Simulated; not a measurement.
The neptunium ion Np⁷³⁺ in the configuration [Ar] 3d2 (high spin). Method: scalar-relativistic Kohn-Sham, BLYP, spin-polarised, spherical densities, finite nucleus; computed with the in-house radial solver.

```
Z 93
configuration [Ar] 3d2
relativity scalar-relativistic
functional b88,lyp
spin polarised
nucleus finite rms 5.7436 fm
c 137.035999084
```

Wanted: the radial probability densities P² of 2p up and 3s up.

2p up: outer maximum at 0.0405 bohr, ⟨r⟩ = 0.0523 bohr, 0 nodes, eigenvalue −24.46 keV; 3s up: outer maximum at 0.131 bohr, ⟨r⟩ = 0.139 bohr, 2 nodes, eigenvalue −10.94 keV.

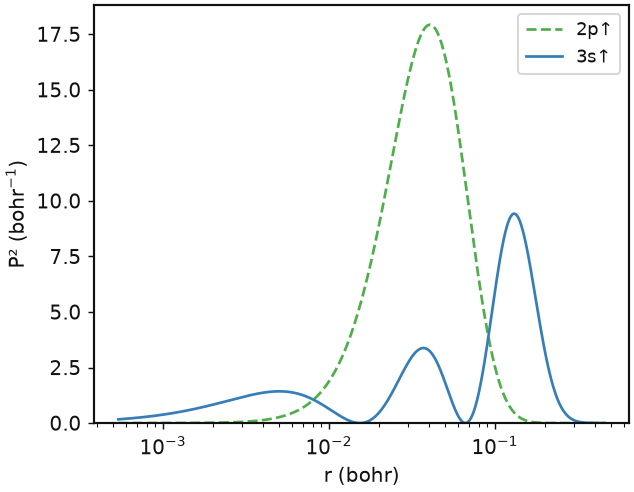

Cost: the run behind this took 0.1 s on one thread (processor not recorded).
